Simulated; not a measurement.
## The In2Se2 monolayer under a gate

How does the In2Se2 monolayer take up charge from its gate?

Method: plane-wave DFT, PBE-D3(BJ), built-in PAW.

## (1) Starting point

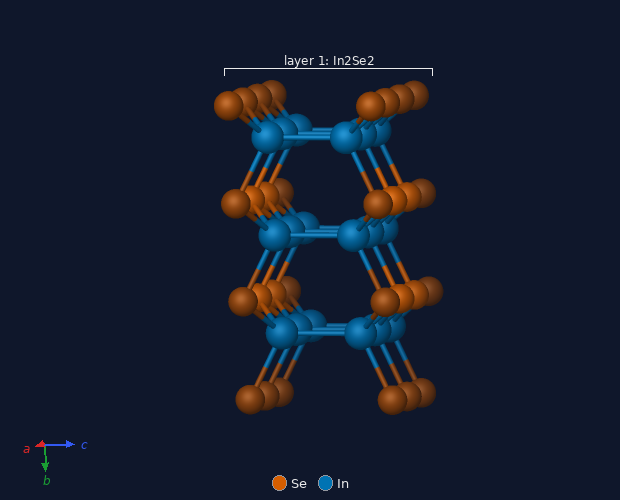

The cell as given, from the side, with the c axis across the page (selenium orange, indium blue). 2×2×1 cells are drawn. Some periodic images of atoms are drawn too.

The cell holds 4 atoms: 2 Se and 2 In. Its edges and angles: a = 4.134 Å, b = 4.134 Å, c = 41.243 Å, α = 90.0°, β = 90.0°, γ = 120.0°. Vacuum lies along c.

## (2) Relaxation

The starting cell is a guess, so the in-plane lattice and the atoms are relaxed first, with the slab cut off from its images along the normal.

input.yaml reads:

```yaml
crystal:
  lattice:
    - [4.134, 0.0, 0.0]
    - [-2.067, 3.5801490192, 0.0]
    - [0.0, 0.0, 41.2429094638]
  atoms:
    - { symbol: Se, position: [0.3333333333, 0.6666666667, 0.4376509862] }
    - { symbol: In, position: [0.0, 0.0, 0.4655698393] }
    - { symbol: In, position: [0.0, 0.0, 0.5344301607] }
    - { symbol: Se, position: [0.3333333333, 0.6666666667, 0.5623490138] }
  periodic: [true, true, false]
kpoints:
  mp_grid: { grid: [12, 12, 1] }
hamiltonian:
  xc: pbe
  dispersion: d3bj
scf:
  occupations: { method: fermi_dirac, width: 0.05 }
  convergence: { dr2_threshold: 1.0e-09 }
relax:
  f_tol: 0.004
  max_steps: 90
  cell: {}
output:
  write_potential: true
  write_density: true
  volumetric_format: npy
```

Command:

```sh
$ dft run input.yaml --threads 4 --pin off --max-ram 16384MiB --backend cpu --events-out ev --progress --plain --runs-dir out
```

Numbers of over 12 decimals in the logs are rounded to 6 here.

What it wrote:

```text
Warning: relax.cell: scf.convergence.dr2_threshold = 1e-9 eV is looser than the 1.74438096847e-10 eV advised for a relaxation that steers and ends on the stress (1e-10 eV for each atom of the cell: 4, times the square of relax.cell.stress_2d_tol = 0.05 N/m over 15.1 Å (the atoms' height at the walk's start and 5 Å past either face), 3.302e-2 GPa, over a crystal's default 0.05). What an SCF threshold leaves in a stress goes as its square root, and in the free energy as the threshold itself, and one threshold admits the most on a small cell: [figures from the program's tests cut] Set scf.convergence.dr2_threshold to 1.74438096847e-10 eV or tighter. [rest of the remark cut]
Engine: dft, aarch64-unknown-linux-gnu
Pseudopotentials: kind: paw
Pseudopotential: Se, paw, valence charge 16, recommended cutoff 420 eV (normal), Se.paw
Pseudopotential: In, paw, valence charge 13, recommended cutoff 420 eV (normal), In.paw
Functional definition: PBE
  parameter kappa = 0.804
  parameter beta = 0.066725
  exchange = pbe_x(kappa = kappa, mu = beta*pi^2/3)
  correlation = pbe_c(beta = beta)
Crystal: 4 atoms, lattice volume = 610.409 Å³
Basis set: ecut = 420 eV, 11765 PW (Γ), exchange–correlation on 60×60×576 points (8 copies of the dense FFT grid, shifted against one another)
Bands: 35, of which v1, the nominal top of the filled ones, is band 29 counted from 1 (28 counted from 0)
Symmetry: 12 space group operations
Space group: P-6m2 (ITA 187), of the structure as read, at distance tolerance 8.5e-5 Å
k-points: 19 of 144 (time reversal used)
Non-local potential: Se, projectors of the file, l = 0: 2, l = 1: 2, l = 2: 3, l = 3: 1
Non-local potential: In, projectors of the file, l = 0: 2, l = 1: 2, l = 2: 2, l = 3: 2
PAW form: soft (Blöchl's): semilocal exchange-correlation on the pseudo side does not see the compensation charge
PAW one-centre angular grid: Se, 590 points (default); XC on 64 Gauss nodes
PAW one-centre angular grid: In, 590 points (default); XC on 64 Gauss nodes
Initial density: superposition of atomic densities (neutral atoms: chi_scale 0, normalization atom), corrected by the library's trained network
Initial wavefunctions: pseudopotential atomic-orbital guess
Functional: x = pbe(κ = 0.804, μ = 0.219515), c = pbe(β = 0.066725)
SCF iter   1: F=—  HF=-22136.729646 eV  |F-HF|=—  |Δ(HF+E_count)|=         —  Δρ=9.87e-4  dr2=1.17e-2  ethr=1.77e-3  ⟨swp⟩=12.7  Hψ=3900  notcnv=0
preconditioner: auto → Resta (q_TF=auto, 1.843 Å⁻¹)  ε∞=1.4  [insulator: Δε(μ)=0.933 eV  Ē_g=13.822 eV  σ=0.050 eV  W_gap=1.00  n_scr=66 (ndim 8)  ℏωp=9.3 eV  f_vac=0.786  D(μ)=0.00/eV (n_scr^D=0)  ε∞_Penn≈1.4  vacuum switching on, ρ_ref=1.4e-2 e/Å³]
SCF iter   2: F=—  HF=-22136.729576 eV  |F-HF|=—  |Δ(HF+E_count)|=   7.01e-5  Δρ=4.04e-4  dr2=4.48e-3  ethr=2.01e-5  ⟨swp⟩=3.2  Hψ=1494  notcnv=0  defer=19
SCF iter   3: F=—  HF=-22136.729001 eV  |F-HF|=—  |Δ(HF+E_count)|=   5.76e-4  Δρ=2.26e-4  dr2=4.52e-4  ethr=7.72e-6  ⟨swp⟩=3.6  Hψ=1169  notcnv=0  defer=19
SCF iter   4: F=—  HF=-22136.729239 eV  |F-HF|=—  |Δ(HF+E_count)|=   2.38e-4  Δρ=7.80e-5  dr2=4.20e-5  ethr=7.80e-7  ⟨swp⟩=2.9  Hψ=1076  notcnv=0  defer=19
SCF iter   5: F=—  HF=-22136.729287 eV  |F-HF|=—  |Δ(HF+E_count)|=   4.81e-5  Δρ=1.94e-5  dr2=2.38e-6  ethr=7.24e-8  ⟨swp⟩=3.2  Hψ=1198  notcnv=0  defer=19
SCF iter   6: F=—  HF=-22136.729365 eV  |F-HF|=—  |Δ(HF+E_count)|=   7.83e-5  Δρ=4.47e-6  dr2=1.26e-7  ethr=4.11e-9  ⟨swp⟩=3.6  Hψ=1483  notcnv=0  defer=19
SCF iter   7: F=—  HF=-22136.729366 eV  |F-HF|=—  |Δ(HF+E_count)|=   7.73e-8  Δρ=1.15e-6  dr2=7.64e-9  ethr=2.18e-10  ⟨swp⟩=2.8  Hψ=1308  notcnv=0  defer=19
SCF iter   8: F=-22136.729366 eV  HF=-22136.729366 eV  |F-HF|=7.36e-9  |Δ(HF+E_count)|=   3.00e-8  Δρ=3.35e-7  dr2=4.84e-10  ethr=1.72e-12  ⟨swp⟩=11.6  Hψ=4915  notcnv=0
SCF 1 converged in 8 iterations: F = -22136.729366 eV  dr2 = 4.84e-10
  greatest PAW one-centre occupation: 1.000 electrons in one spin orbital (limit 2), on the Se atom at site 3 (counted from 0), in its partial waves of l = 2
relax step   1: F+E_penalty+E_count = -22136.72936561 eV  Δ(F+E_penalty+E_count) = +0.000e0 eV  max|allowed force component| = 6.332e-1 eV/Å  Δτ_max = 0.0000 Å  P = -0.247 N/m  Ω = 610.409 Å³  fix = [c, alpha, beta]  reactions: c +0.000 N/m  (8 SCF iters, accepted)
Crystal: 4 atoms, lattice volume = 587.898 Å³
Basis set: ecut = 420 eV, 11489 PW (Γ), exchange–correlation on 60×60×576 points (8 copies of the dense FFT grid, shifted against one another)
Initial density: handed on by an earlier stage of this run
Initial wavefunctions: those handed on with the density
iter 1 solved again at ethr=2.43e-4 eV; its pass at ethr=3.10e-3 eV (dr2=1.41e-1 eV) is discarded
SCF iter   1: F=—  HF=-22136.698617 eV  |F-HF|=—  |Δ(HF+E_count)|=         —  Δρ=3.29e-3  dr2=1.41e-1  ethr=2.43e-4  ⟨swp⟩=2.3  Hψ=4378  notcnv=0
preconditioner: auto → Resta (q_TF=auto, 1.855 Å⁻¹)  ε∞=1.5  [insulator: Δε(μ)=1.785 eV  Ē_g=13.622 eV  σ=0.050 eV  W_gap=1.00  n_scr=66 (ndim 8)  ℏωp=9.4 eV  f_vac=0.777  D(μ)=0.00/eV (n_scr^D=0)  ε∞_Penn≈1.5  vacuum switching on, ρ_ref=1.3e-2 e/Å³]
SCF iter   2: F=—  HF=-22136.676765 eV  |F-HF|=—  |Δ(HF+E_count)|=   2.19e-2  Δρ=2.14e-3  dr2=8.24e-2  ethr=2.43e-4  ⟨swp⟩=3.9  Hψ=1135  notcnv=0
SCF iter   3: F=—  HF=-22136.663925 eV  |F-HF|=—  |Δ(HF+E_count)|=   1.28e-2  Δρ=1.09e-3  dr2=1.27e-2  ethr=1.42e-4  ⟨swp⟩=3.4  Hψ=1179  notcnv=0  defer=20
SCF iter   4: F=—  HF=-22136.661904 eV  |F-HF|=—  |Δ(HF+E_count)|=   2.02e-3  Δρ=3.41e-4  dr2=1.20e-3  ethr=2.20e-5  ⟨swp⟩=2.7  Hψ=1097  notcnv=0  defer=20
SCF iter   5: F=—  HF=-22136.661851 eV  |F-HF|=—  |Δ(HF+E_count)|=   5.34e-5  Δρ=1.05e-4  dr2=4.68e-5  ethr=2.06e-6  ⟨swp⟩=3.4  Hψ=1094  notcnv=0  defer=20
SCF iter   6: F=—  HF=-22136.661841 eV  |F-HF|=—  |Δ(HF+E_count)|=   1.01e-5  Δρ=1.76e-5  dr2=2.00e-6  ethr=8.06e-8  ⟨swp⟩=2.8  Hψ=1278  notcnv=0  defer=20
SCF iter   7: F=—  HF=-22136.661916 eV  |F-HF|=—  |Δ(HF+E_count)|=   7.54e-5  Δρ=3.90e-6  dr2=8.30e-8  ethr=3.45e-9  ⟨swp⟩=3.1  Hψ=1315  notcnv=0  defer=20
SCF iter   8: F=—  HF=-22136.661916 eV  |F-HF|=—  |Δ(HF+E_count)|=   7.17e-8  Δρ=1.02e-6  dr2=4.69e-9  ethr=1.43e-10  ⟨swp⟩=3.5  Hψ=1422  notcnv=0  defer=20
SCF iter   9: F=-22136.661916 eV  HF=-22136.661916 eV  |F-HF|=3.97e-10  |Δ(HF+E_count)|=   9.72e-9  Δρ=2.57e-7  dr2=3.91e-10  ethr=1.72e-12  ⟨swp⟩=10.6  Hψ=4563  notcnv=0
SCF 2 converged in 9 iterations: F = -22136.661916 eV  dr2 = 3.91e-10
[...]
SCF iter   3: F=—  HF=-22136.798190 eV  |F-HF|=—  |Δ(HF+E_count)|=   3.61e-3  Δρ=5.88e-4  dr2=4.47e-3  ethr=3.70e-5  ⟨swp⟩=3.1  Hψ=1151  notcnv=0
SCF iter   4: F=—  HF=-22136.797498 eV  |F-HF|=—  |Δ(HF+E_count)|=   6.92e-4  Δρ=2.59e-4  dr2=8.83e-4  ethr=7.70e-6  ⟨swp⟩=1.8  Hψ=910  notcnv=0
SCF iter   5: F=—  HF=-22136.797378 eV  |F-HF|=—  |Δ(HF+E_count)|=   1.20e-4  Δρ=6.85e-5  dr2=2.70e-5  ethr=1.52e-6  ⟨swp⟩=2.6  Hψ=915  notcnv=0
SCF iter   6: F=—  HF=-22136.797388 eV  |F-HF|=—  |Δ(HF+E_count)|=   1.07e-5  Δρ=1.25e-5  dr2=7.22e-7  ethr=4.65e-8  ⟨swp⟩=2.9  Hψ=1183  notcnv=0
SCF iter   7: F=—  HF=-22136.797463 eV  |F-HF|=—  |Δ(HF+E_count)|=   7.50e-5  Δρ=3.26e-6  dr2=1.09e-7  ethr=1.25e-9  ⟨swp⟩=3.0  Hψ=1469  notcnv=0  defer=2
SCF iter   8: F=—  HF=-22136.797463 eV  |F-HF|=—  |Δ(HF+E_count)|=   2.41e-8  Δρ=7.53e-7  dr2=4.90e-9  ethr=1.88e-10  ⟨swp⟩=3.5  Hψ=1475  notcnv=0  defer=2
SCF iter   9: F=-22136.797463 eV  HF=-22136.797463 eV  |F-HF|=1.89e-10  |Δ(HF+E_count)|=   3.71e-9  Δρ=1.85e-7  dr2=3.56e-10  ethr=1.72e-12  ⟨swp⟩=11.3  Hψ=4739  notcnv=0
SCF 3 converged in 9 iterations: F = -22136.797463 eV  dr2 = 3.56e-10
  greatest PAW one-centre occupation: 1.000 electrons in one spin orbital (limit 2), on the Se atom at site 0 (counted from 0), in its partial waves of l = 2
relax step   3: F+E_penalty+E_count = -22136.79746328 eV  Δ(F+E_penalty+E_count) = -6.810e-2 eV  max|allowed force component| = 7.437e-2 eV/Å  Δτ_max = 0.0850 Å  P = -0.908 N/m  Ω = 597.977 Å³  energy of the carried Pulay correction = +4.510e-4 eV  fix = [c, alpha, beta]  reactions: c +0.000 N/m  (9 SCF iters, accepted)
[...]
relax step   4: F+E_penalty+E_count = -22136.81005482 eV  Δ(F+E_penalty+E_count) = -1.259e-2 eV  max|allowed force component| = 8.339e-2 eV/Å  Δτ_max = 0.0357 Å  P = -0.585 N/m  Ω = 586.006 Å³  energy of the carried Pulay correction = +9.002e-4 eV  fix = [c, alpha, beta]  reactions: c +0.000 N/m  (8 SCF iters, accepted)
[...]
relax step   5: F+E_penalty+E_count = -22136.81333052 eV  Δ(F+E_penalty+E_count) = -3.276e-3 eV  max|allowed force component| = 9.874e-3 eV/Å  Δτ_max = 0.0008 Å  P = -0.026 N/m  Ω = 579.311 Å³  energy of the carried Pulay correction = +1.158e-3 eV  fix = [c, alpha, beta]  reactions: c +0.000 N/m  (7 SCF iters, accepted)
[...]
relax step   6: F+E_penalty+E_count = -22136.81334465 eV  Δ(F+E_penalty+E_count) = -1.413e-5 eV  max|allowed force component| = 3.681e-4 eV/Å  Δτ_max = 0.0004 Å  P = -0.001 N/m  Ω = 579.169 Å³  energy of the carried Pulay correction = +1.164e-3 eV  fix = [c, alpha, beta]  reactions: c +0.000 N/m  (5 SCF iters, accepted)
Basis set: ecut = 420 eV, 11369 PW (Γ), exchange–correlation on 54×54×576 points (8 copies of the dense FFT grid, shifted against one another)
Initial wavefunctions: pseudopotential atomic-orbital guess (no wavefunctions were taken with the density)
iter 1 solved again at ethr=1.87e-7 eV; its pass at ethr=3.10e-3 eV (dr2=1.08e-4 eV) is discarded
SCF iter   1: F=—  HF=-22136.812137 eV  |F-HF|=—  |Δ(HF+E_count)|=         —  Δρ=3.40e-5  dr2=1.20e-6  ethr=1.87e-7  ⟨swp⟩=5.1  Hψ=6418  notcnv=0
preconditioner: auto → Resta (q_TF=auto, 1.859 Å⁻¹)  ε∞=1.5  [insulator: Δε(μ)=1.628 eV  Ē_g=13.820 eV  σ=0.050 eV  W_gap=1.00  n_scr=66 (ndim 8)  ℏωp=9.5 eV  f_vac=0.780  D(μ)=0.00/eV (n_scr^D=0)  ε∞_Penn≈1.5  vacuum switching on, ρ_ref=1.4e-2 e/Å³]
SCF iter   2: F=—  HF=-22136.812223 eV  |F-HF|=—  |Δ(HF+E_count)|=   8.54e-5  Δρ=1.57e-5  dr2=2.57e-7  ethr=2.07e-9  ⟨swp⟩=3.0  Hψ=1505  notcnv=0
SCF iter   3: F=—  HF=-22136.812223 eV  |F-HF|=—  |Δ(HF+E_count)|=   3.04e-7  Δρ=3.71e-6  dr2=1.93e-8  ethr=4.43e-10  ⟨swp⟩=2.8  Hψ=1118  notcnv=0
SCF iter   4: F=—  HF=-22136.812223 eV  |F-HF|=—  |Δ(HF+E_count)|=   2.53e-8  Δρ=8.53e-7  dr2=2.58e-8  ethr=3.33e-11  ⟨swp⟩=3.8  Hψ=1652  notcnv=0
SCF iter   5: F=-22136.812223 eV  HF=-22136.812223 eV  |F-HF|=0.00e0  |Δ(HF+E_count)|=   4.54e-9  Δρ=2.85e-7  dr2=3.20e-10  ethr=1.72e-12  ⟨swp⟩=14.8  Hψ=5526  notcnv=0
SCF 7 converged in 5 iterations: F = -22136.812223 eV  dr2 = 3.20e-10
relax step   7: F+E_penalty+E_count = -22136.81222283 eV  Δ(F+E_penalty+E_count) = +1.122e-3 eV  max|allowed force component| = 5.867e-4 eV/Å  Δτ_max = 0.0000 Å  P = -0.003 N/m  Ω = 579.169 Å³  fix = [c, alpha, beta]  reactions: c +0.000 N/m  stress off target by 3.14e-3 N/m on what of the cell is left free  SCF on the basis re-selected at this cell (its energy is not comparable with the rows above)  (5 SCF iters)
basis re-selected at this cell: Δ(F+E_penalty+E_count) = +1.122e-3 eV, ΔP = -0.002 N/m vs the last step (what re-selecting the basis moved, of the pressure what is left beyond the Pulay correction that the steps carried, after the strain that the cell walked since its last selection, with what the two solves' SCF thresholds leave and, on support functions, any second-order correction that the steps lacked; it is no measure of the basis error at this ecutwfc). The dense FFT grid was sized anew with the basis: this SCF ran on 27×27×288 points, the steps before it on 30×30×288, so part of this shift can come from that change (see relax.cell in the input reference). [rest of the remark cut]
SCF converged after 5 iterations
Free energy (F): -22136.812223 eV
Harris-Foulkes:  -22136.812223 eV  (|F-HF|=0.00e0)
Internal energy: -22136.812223 eV  (E = F + TS)
E sigma→0 (E₀):  -22136.812223 eV
Entropy (-TS):   -0.000000 eV (-0.000 meV/atom)
Fermi energy:    -5.097821 eV
--- Per-component energies (eV) ---
  E_band       = -1634.630384
  E_kinetic    = 721.803381
  E_local      = -175180.667724  (includes V_loc(G=0)·N_el)
  E_nonlocal   = -457.048701
  E_hartree    = 86922.232836
  E_xc         = -638.186201
  E_vxc        = -393.746822  (∫ρ·V_xc dr)
  E_paw        = -12132.833160  (= ΣΔE_a)
  E_vpaw       = -169.436222  (= ΣTr[D̂ρ^β])
  E_aug_tail   = -0.001151  (compensation charges beyond the density's cutoff)
  E_ewald      = 78628.774297
  E_disp       = -0.885800  (pairwise vdW)
  E_smearing   = -0.000000  (= −TS)
  E_closure    = -0.000000  (closes the sum)
  Σ components = -22136.812223   (vs F -22136.812223, Δ=0.00e0)
--- Forces (eV/Å), atoms counted from 1 ---
  atom   1  Se    -0.00000000     0.00000000    -0.00058673
  atom   2  In     0.00000000    -0.00000000     0.00014863
  atom   3  In     0.00000000    -0.00000000    -0.00014863
  atom   4  Se    -0.00000000     0.00000000     0.00058673
  max |Σ_I F_I| component: 1.39e-17 eV/Å
--- 2D stress c σ (N/m, compression-positive) ---
       -0.003139       0.000000       0.000000
        0.000000      -0.003139       0.000000
        0.000000       0.000000       0.000000
  P = ½ c Tr σ = -0.0031 N/m
--- Band table (eV; the first three rows and the last of 19) ---
  k-point 0: bands = [... 25 lower, -6.4396, -6.3662, -6.3662, -6.0636, -4.3636, -3.1461, -0.9116, -0.9116, ... 2 higher]
  k-point 1: bands = [... 25 lower, -6.7631, -6.5257, -6.4422, -6.0153, -3.9959, -2.7634, -1.3253, -0.8432, ... 2 higher]
  k-point 2: bands = [... 25 lower, -7.3863, -6.7448, -6.6372, -5.9950, -3.4501, -2.4811, -1.5770, -0.7107, ... 2 higher]
  k-point 18: bands = [... 25 lower, -8.7210, -7.7086, -7.2513, -7.0611, -3.4189, -2.8830, -1.9463, -0.9396, ... 2 higher]
  the weakly bound empty levels are not read free of the cell's end (no_gap_told)
--- Relaxed structure (6 steps of the walk, 5 accepted, 1 SCFs on fresh bases) ---
  F+E_penalty+E_count = -22136.81222283 eV   max|allowed force component| = 5.867e-4 eV/Å   (the final SCF, on the basis selected at the relaxed cell)
  cell:  # Å, volume = 579.1687 Å³
    - [4.026823, 0, 0.0]
    - [-2.013412, 3.487331, 0.0]
    - [0.0, 0.0, 41.2429094638]
  atoms:
    - { symbol: Se, position: [0.333333, 0.666667, 0.434716] }
    - { symbol: In, position: [0, -3.700743415524895e-17, 0.466121] }
    - { symbol: In, position: [0, -3.700743415524895e-17, 0.533879] }
    - { symbol: Se, position: [0.333333, 0.666667, 0.565284] }
```

Run time: 70 s. Hardware: 4 threads of Arm Neoverse V1, shared host; peak memory 1 GiB.

Step by step:

| step | energy less that of the first step (eV) | largest force component (eV/Å) | volume (Å³) |
| --- | --- | --- | --- |
| 1 | 0.0000 | 0.6332 | 610.41 |
| 2 | 0.0674 | 1.5239 | 587.90 |
| 3 | -0.0681 | 0.0744 | 597.98 |
| 4 | -0.0807 | 0.0834 | 586.01 |
| 5 | -0.0840 | 0.0099 | 579.31 |
| 6 | -0.0840 | 0.0004 | 579.17 |
| 7* | -0.0829 | 0.0006 | 579.17 |

Relaxation steps marked * repeat the geometry before them on a plane-wave basis chosen anew for their cell, so energy and pressure can jump there. Relaxation step 2 was tried and not accepted.

Forces are held to the 12 operations that the run works with; a distortion that breaks them can't arise in this run.

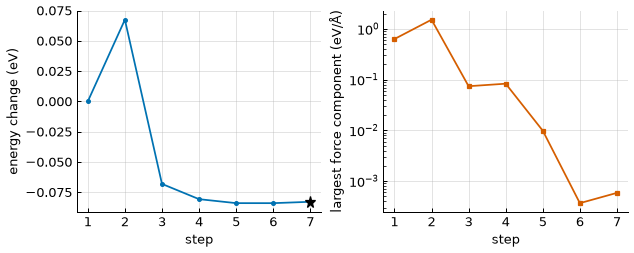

Energy and largest force along the relaxation. Stars mark steps on a basis chosen anew.

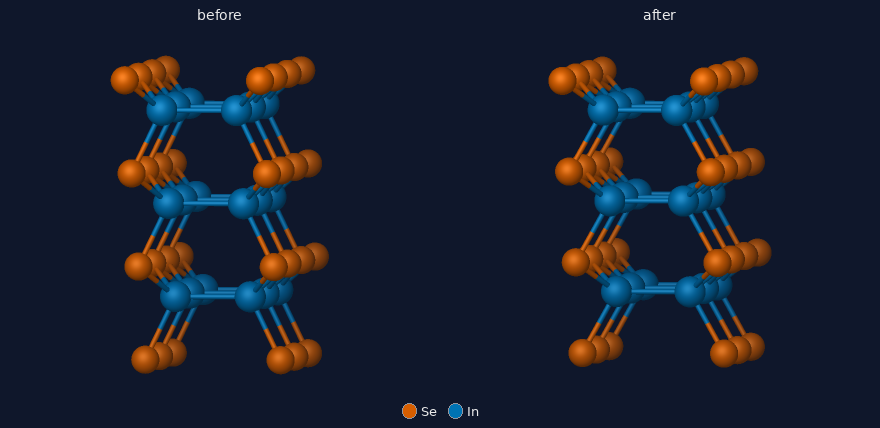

The structure before and after the relaxation, drawn at the same scale.

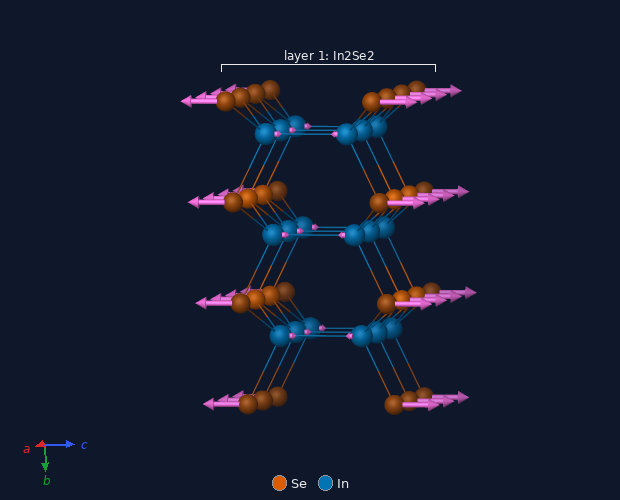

Displacements in the relaxation, exaggerated, measured against the changing cell; the longest in the cell stands for 0.12 Å. 2×2×1 cells are drawn. Some periodic images of atoms are drawn too.

| cell as run | before | after | change |
| --- | --- | --- | --- |
| a (Å) | 4.134 | 4.027 | -2.6 % |
| b (Å) | 4.134 | 4.027 | -2.6 % |

The atoms that moved most (Å, along periodic axes as changes of fractional coordinates times the final cell, across vacuum about the mean position):

| atom | dx | dy | dz | length |
| --- | --- | --- | --- | --- |
| Se1 | 0.000 | 0.000 | -0.121 | 0.121 |
| Se4 | 0.000 | 0.000 | 0.121 | 0.121 |
| In2 | 0.000 | 0.000 | 0.023 | 0.023 |
| In3 | 0.000 | 0.000 | -0.023 | 0.023 |

The relaxed structure:

```cif
data_structure
_symmetry_space_group_name_H-M 'P 1'
_symmetry_Int_Tables_number 1
_cell_length_a 4.0268
_cell_length_b 4.0268
_cell_length_c 41.2429
_cell_angle_alpha 90.000
_cell_angle_beta 90.000
_cell_angle_gamma 120.000
_cell_volume 579.17
loop_
_atom_site_label
_atom_site_type_symbol
_atom_site_fract_x
_atom_site_fract_y
_atom_site_fract_z
_atom_site_occupancy
Se1 Se 0.33333 0.66667 0.43472 1
In2 In 0.00000 0.00000 0.46612 1
In3 In 0.00000 0.00000 0.53388 1
Se4 Se 0.33333 0.66667 0.56528 1
```

The lattice constant a goes from 4.134 to 4.027 Å.

(Continued in part 2 of 3.)

[Logs are printed without paths, hosts, clocks, repeated set-up lines and the standing remarks that a program may print on its own settings, such as how far it seeks lower states.]

[Hosts, paths, dates, database ids (printed as entryN), source tags and the programs' standing remarks are cut or masked in the printed files.]

[Maps of the electrostatic potential energy from the program leave out the sawtooth potential of an applied field or a dipole correction, so their vacuum need not be flat; planar profiles and work functions include it.]
